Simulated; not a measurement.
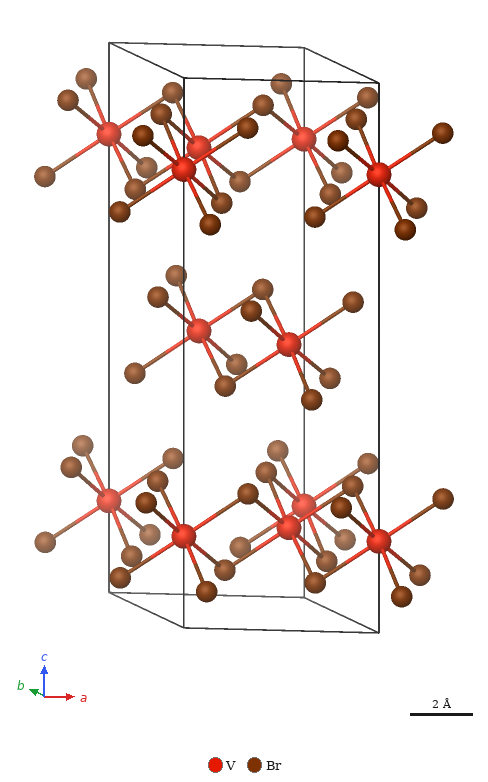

*The starting structure (ball-and-stick view of the cell 3 times as large as that of the calculation, set on its symmetry axes, seen slightly off an axis; bonded neighbours outside the cell are drawn too).*

## Geometry relaxation of VBr$_{3}$ (part 1 of 2)

VBr$_{3}$ (R-3, 8 atoms in the cell), computed with DFT PBE+U+D3(BJ), scalar-relativistic, plane waves, PAW, Ueff = 3.25 eV on V d, spin-polarised.

Figures and captions count atoms from 1; the log counts them from 0 in places.

## Input file
```yaml
crystal:
  lattice:
    - [3.2174862849, 1.8576165727, 6.1109935952]
    - [-3.2174862849, 1.8576165727, 6.1109935952]
    - [0.0, -3.7152331455, 6.1109935952]
  atoms:
    - { symbol: V, position: [0.1665548202, 0.1665548202, 0.1665548202], spin: 2.09 }
    - { symbol: V, position: [0.8334451798, 0.8334451798, 0.8334451798], spin: 2.09 }
    - { symbol: Br, position: [0.7652754478, 0.075516044, 0.4212155445] }
    - { symbol: Br, position: [0.4212155445, 0.7652754478, 0.075516044] }
    - { symbol: Br, position: [0.075516044, 0.4212155445, 0.7652754478] }
    - { symbol: Br, position: [0.5787844555, 0.2347245522, 0.924483956] }
    - { symbol: Br, position: [0.924483956, 0.5787844555, 0.2347245522] }
    - { symbol: Br, position: [0.2347245522, 0.924483956, 0.5787844555] }
basis:
  ecutwfc: 420
  ecutrho_ratio: 4
kpoints:
  mp_grid: { grid: [4, 4, 4] }
hamiltonian:
  xc: pbe
  hubbard: { sites: [{ species: V, l: d, u_eff: 3.25 }] }
  dispersion: d3bj
scf:
  occupations: { method: gaussian, width: 0.05 }
  lower_state_search: "off"
output:
  forces: true
  stress: true
  eigenvalues: true
  populations: true
magnetization:
  spin_polarized: true
relax:
  f_tol: 0.01
  max_steps: 40
  cell: { stress_tol: 0.1, fix: [volume] }
checkpoint:
  read: start.run
  write: ck
  compress: false
  write_wavefunctions: false
  write_every: 100000
```

Machine: 4 threads of Intel Xeon @ 2.70GHz, 189 GiB of memory available, shared host.

Launched with:
```bash
dft run input.yaml --threads 4 --pin off --max-ram 10240MiB --backend cpu --events-out ev --progress --plain --runs-dir out
```

## Output
```
Warning: checkpoint.read: spin seed differs: saved b9eb18a1a7e0…, current 076eabee88dc…; the loaded state replaces the seed-built initial guess (but the starting_ns of a DFT+U solve that opens without the state's occupation matrices), so the run may converge into the producing seed's basin, or, where the symmetry group that follows from this deck's starting moments and starting_ns does not hold the saved magnetisation, lose that magnetisation at its first build. Where atoms have moved since the state was saved, this difference can also decide whether moments are moved with them. A self-consistent run of this deck without the state starts from its starting moments and, under a DFT+U term, its starting_ns
V: projections on atomic orbitals take those of the free atom [Ne] 3s2 3p6 3d3 4s2, of charge +0.00 (hamiltonian.pseudopotentials.projection_atoms); the dataset's partial waves leave at most 5.8e-7 of an orbital's norm unspanned inside its sphere
Br: projections on atomic orbitals take those of the free atom [Ar 3d10] 4s2 4p5, of charge +0.00 (hamiltonian.pseudopotentials.projection_atoms); the dataset's partial waves leave at most 2.8e-6 of an orbital's norm unspanned inside its sphere
Engine: dft, x86_64-unknown-linux-gnu
Pseudopotentials: kind: paw
Pseudopotential: V, paw, valence charge 13, recommended cutoff 420 eV (normal), V.paw
Pseudopotential: Br, paw, valence charge 7, recommended cutoff 420 eV (normal), Br.paw
Functional definition: PBE
  parameter kappa = 0.804
  parameter beta = 0.06672455060314922
  exchange = pbe_x(kappa = kappa, mu = beta*pi^2/3)
  correlation = pbe_c(beta = beta)
Crystal: 8 atoms, lattice volume = 219.147 Å³
Basis set: ecut = 420 eV, 4263 PW (Γ), exchange–correlation on 96×96×96 points (8 copies of the dense FFT grid, shifted against one another)
Bands: 45, of which v1, the nominal top of the filled ones, is band 34 counted from 1 (33 counted from 0)
Symmetry: 6 space group operations
Space group: R-3 (ITA 148), of the structure as read, at distance tolerance 6.0e-5 Å
Magnetic group: BNS 148.17 (UNI 1247), of the structure as read, at distance tolerance 6.0e-5 Å
k-points: 14 of 64
Non-local potential: V, projectors of the file, l = 0: 3, l = 1: 2, l = 2: 3, l = 3: 1
Non-local potential: Br, projectors of the file, l = 0: 2, l = 1: 2, l = 2: 2
PAW form: soft (Blöchl's): semilocal exchange-correlation on the pseudo side does not see the compensation charge
PAW one-centre angular grid: V, 590 points (default); XC on 64 Gauss nodes
PAW one-centre angular grid: Br, 110 points (default); XC on 64 Gauss nodes
Initial density: read from a saved state, or passed on in memory by an earlier SCF of this step, an earlier step, the calling program or the single point that the run made first
Starting moments: Σ|m| = 4.18 μB on 2 of 8 sites; this step starts from the density that it was given
Initial wavefunctions: pseudopotential atomic-orbital guess
Functional: x = pbe(κ = 0.804, μ = 0.2195149727645171), c = pbe(β = 0.06672455060314922)
iter 1 solved again at ethr=2.69e-6 eV; its pass at ethr=3.10e-3 eV (dr2=1.83e-3 eV) is discarded
SCF iter   1: F=—  HF=-22529.235751 eV  |F-HF|=—  |Δ(HF+E_count)|=         —  Δρ=2.78e-6 (↑2.78e-6 ↓2.50e-6)  dr2=3.08e-8  dr2_m=4.37e-10  M=4.000 μB ∫|m|=4.788 μB  β_m=0.30  ethr=2.69e-6  ⟨swp⟩=3.0  Hψ=9522  notcnv=0
eigensolver tolerance schedule: the retry pair's looser diagonalisation over-reported the residual by 59264.13 of it (diagonalisation noise at an unbounded share of the residual, at the tolerance the schedule requests for it); recorded, not acted on — ethr = c·dr2/N_el stays at c = 1.0e-1
preconditioner: auto → Resta (q_TF=auto, 2.245 Å⁻¹)  ε∞=5.1  [insulator: Δε(μ)=1.458 eV  Ē_g=8.945 eV  σ=0.050 eV  W_gap=1.00  n_scr=46 (ndim 8)  ℏωp=18.1 eV  f_vac=0.033  D(μ)=0.00/eV (n_scr^D=0)  ε∞_Penn≈5.1]
spin=Collinear: Resta preconditioning applied to the charge; magnetization (m = ρ↑ − ρ↓) channel mixes plain (no charge-response kernel on spin).
SCF iter   2: F=—  HF=-22529.235805 eV  |F-HF|=—  |Δ(HF+E_count)|=   5.38e-5  Δρ=1.03e-6 (↑1.03e-6 ↓7.87e-7)  dr2=7.57e-9  dr2_m=9.31e-11  M=4.000 μB ∫|m|=4.788 μB  β_m=0.26  ethr=4.54e-11  ⟨swp⟩=10.6  Hψ=6682  notcnv=0
SCF iter   3: F=-22529.235805 eV  HF=-22529.235805 eV  |F-HF|=1.31e-9  |Δ(HF+E_count)|=  7.71e-10  Δρ=6.67e-7 (↑6.67e-7 ↓5.66e-7)  dr2=2.37e-9  dr2_m=2.81e-11  M=4.000 μB ∫|m|=4.788 μB  ethr=1.11e-11  ⟨swp⟩=1.0  Hψ=2632  notcnv=0
SCF 1 converged in 3 iterations: F = -22529.235805 eV  dr2 = 2.37e-9
  greatest PAW one-centre occupation: 0.999 electrons in one spin orbital (limit 2), on the V atom at site 1 (counted from 0), in its partial waves of l = 0
relax step   1: F+E_penalty+E_count = -22529.23580452 eV  Δ(F+E_penalty+E_count) = +0.000e0 eV  max|allowed force component| = 1.836e-3 eV/Å  Δτ_max = 0.0000 Å  P = +0.008 GPa  Ω = 219.147 Å³  fix = [volume]  reactions: volume +0.008 GPa  (3 SCF iters, dr2 threshold 1.00e-7 eV, accepted)
Initial density: handed on by an earlier stage of this run
Initial wavefunctions: pseudopotential atomic-orbital guess (no wavefunctions were taken with the density)
iter 1 solved again at ethr=2.69e-6 eV; its pass at ethr=3.10e-3 eV (dr2=1.83e-3 eV) is discarded
SCF iter   1: F=—  HF=-22529.235753 eV  |F-HF|=—  |Δ(HF+E_count)|=         —  Δρ=2.15e-6 (↑2.15e-6 ↓1.93e-6)  dr2=1.76e-8  dr2_m=2.78e-10  M=4.000 μB ∫|m|=4.788 μB  β_m=0.30  ethr=2.69e-6  ⟨swp⟩=3.0  Hψ=9518  notcnv=0
eigensolver tolerance schedule: the retry pair's looser diagonalisation over-reported the residual by 103767.02 of it (diagonalisation noise at an unbounded share of the residual, at the tolerance the schedule requests for it); recorded, not acted on — ethr = c·dr2/N_el stays at c = 1.0e-1
spin=Collinear: Resta preconditioning applied to the charge; magnetization (m = ρ↑ − ρ↓) channel mixes plain (no charge-response kernel on spin).
SCF iter   2: F=—  HF=-22529.235805 eV  |F-HF|=—  |Δ(HF+E_count)|=   5.13e-5  Δρ=1.38e-6 (↑1.38e-6 ↓1.15e-6)  dr2=1.13e-8  dr2_m=1.23e-10  M=4.000 μB ∫|m|=4.788 μB  β_m=0.24  ethr=2.59e-11  ⟨swp⟩=4.2  Hψ=3882  notcnv=0
SCF iter   3: F=—  HF=-22529.235805 eV  |F-HF|=—  |Δ(HF+E_count)|=  8.22e-10  Δρ=1.05e-6 (↑1.05e-6 ↓9.21e-7)  dr2=5.37e-9  dr2_m=6.10e-11  M=4.000 μB ∫|m|=4.788 μB  β_m=0.27  ethr=1.66e-11  ⟨swp⟩=1.0  Hψ=1260  notcnv=0
SCF iter   4: F=—  HF=-22529.235805 eV  |F-HF|=—  |Δ(HF+E_count)|=  3.35e-10  Δρ=8.21e-7 (↑8.21e-7 ↓7.25e-7)  dr2=2.86e-9  dr2_m=3.53e-11  M=4.000 μB ∫|m|=4.788 μB  β_m=0.53  ethr=7.90e-12  ⟨swp⟩=1.0  Hψ=1260  notcnv=0
SCF iter   5: F=—  HF=-22529.235805 eV  |F-HF|=—  |Δ(HF+E_count)|=  2.22e-10  Δρ=4.31e-7 (↑4.31e-7 ↓3.80e-7)  dr2=7.34e-10  dr2_m=1.13e-11  M=4.000 μB ∫|m|=4.788 μB  β_m=0.76  ethr=4.20e-12  ⟨swp⟩=1.0  Hψ=1260  notcnv=0
SCF iter   6: F=—  HF=-22529.235805 eV  |F-HF|=—  |Δ(HF+E_count)|=  1.09e-11  Δρ=2.98e-7 (↑2.98e-7 ↓2.66e-7)  dr2=3.59e-10  dr2_m=5.31e-12  M=4.000 μB ∫|m|=4.788 μB  β_m=0.88  ethr=1.08e-12  ⟨swp⟩=1.0  Hψ=1260  notcnv=0
SCF iter   7: F=-22529.235805 eV  HF=-22529.235805 eV  |F-HF|=8.73e-11  |Δ(HF+E_count)|=  7.28e-12  Δρ=2.49e-7 (↑2.49e-7 ↓2.22e-7)  dr2=2.53e-10  dr2_m=3.59e-12  M=4.000 μB ∫|m|=4.788 μB  ethr=1.00e-12  ⟨swp⟩=4.4  Hψ=3264  notcnv=0
SCF 2 converged in 7 iterations: F = -22529.235805 eV  dr2 = 2.53e-10
relax step   2: F+E_penalty+E_count = -22529.23580452 eV  Δ(F+E_penalty+E_count) = -9.604e-10 eV  max|allowed force component| = 1.841e-3 eV/Å  Δτ_max = 0.0000 Å  P = +0.008 GPa  Ω = 219.147 Å³  fix = [volume]  reactions: volume +0.008 GPa  stress off target by 1.06e-2 GPa on what of the cell is left free  SCF on the basis re-selected at this cell (its energy is not comparable with the rows above)  (7 SCF iters)
```

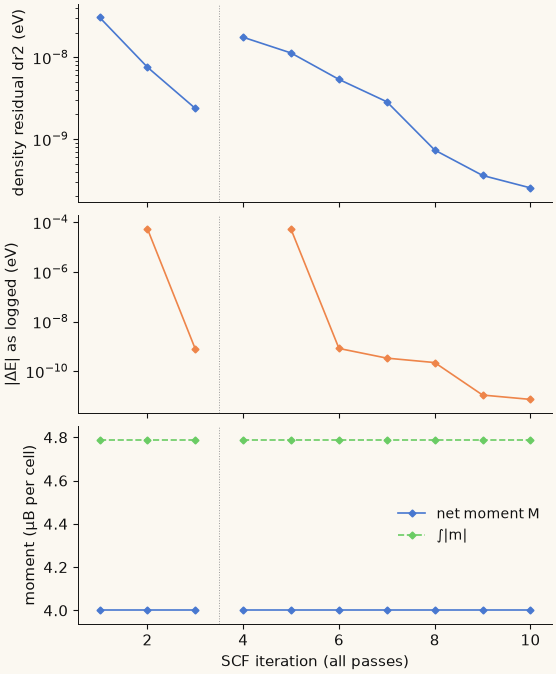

*Convergence of the self-consistent field: density residual dr2, size of the energy change and magnetic moment against the SCF iteration. The dotted lines part the SCF passes of the relaxation: geometry steps, rejected trials and re-solves on a re-selected basis.*

The passes take 3 and 7 iterations. The net moment stays at 4.0 μB per cell.

```
basis re-selected at this cell: Δ(F+E_penalty+E_count) = -9.604e-10 eV, ΔP = -0.000 GPa vs the last step (what re-selecting the basis moved, of the pressure what is left beyond the Pulay correction that the steps carried, after the strain that the cell walked since its last selection, with what the two solves' SCF thresholds leave and, on support functions, any second-order correction that the steps lacked; it is no measure of the basis error at this ecutwfc). This SCF's stress stands 1.06e-2 GPa from its target on what of the cell is left free (relax.cell.stress_tol is 1.00e-1 GPa) and its largest allowed force component is 1.84e-3 eV/Å (relax.f_tol is 1.00e-2 eV/Å): within both
SCF converged after 7 iterations
Magnetization: 4.0000 μB (36.0000 up, 32.0000 down)
Absolute magnetization: 4.7812 μB (∫|ρ↑−ρ↓|, with the PAW one-centre terms)
Spin contamination: 0.0847 ħ² per cell (⟨S²⟩ above its minimum at these occupations)
Per-site moments (μB) at R_I (Å): [(1.8967958010159909, 1.0562736234486978), (1.8967958010159913, 1.0562736234486971), (-0.04512379019747553, 1.0562736234486978), (-0.045123790197475505, 1.0562736234486971), (-0.04512379019747549, 1.0562736234486976), (-0.04512379019747537, 1.0562736234486978), (-0.04512379019747556, 1.0562736234486978), (-0.04512379019747554, 1.0562736234486978)]
Free energy (F): -22529.235805 eV
Harris-Foulkes:  -22529.235805 eV  (|F-HF|=8.73e-11)
Internal energy: -22529.235805 eV  (E = F + TS)
E sigma→0 (E₀):  -22529.235805 eV
Fermi energy:    4.540324 eV
--- Per-component energies (eV) ---
  E_band       = -697.499727
  E_kinetic    = 1462.899147
  E_local      = -5341.385891  (includes V_loc(G=0)·N_el)
  E_nonlocal   = 335.402508
  E_hartree    = 2130.453893
  E_xc         = -1843.280487
  E_vxc        = -945.824031  (∫ρ·V_xc dr)
  E_hubbard    = 3.542655  (on-site DFT+U / exact-exchange correction)
  E_vhub       = -4.065012  (the Hubbard potential's part of the band-sum identity)
  E_paw        = -15706.819488  (= ΣΔE_a)
  E_vpaw       = -465.434930  (= ΣTr[D̂ρ^β])
  E_aug_tail   = 0.000504  (compensation charges beyond the density's cutoff)
  E_ewald      = -3567.827304
  E_disp       = -2.221341  (pairwise vdW)
  E_smearing   = -0.000000  (= −TS)
  E_closure    = -0.000000  (closes the sum)
  Σ components = -22529.235805   (vs F -22529.235805, Δ=0.00e0)
```

The PBE+U+D3(BJ) fixed-volume relaxation behind this (8 atoms in its input) took 11 s (wall time) on 4 threads of Intel Xeon at 2.7 GHz. The machine was shared, and the program was a development build.
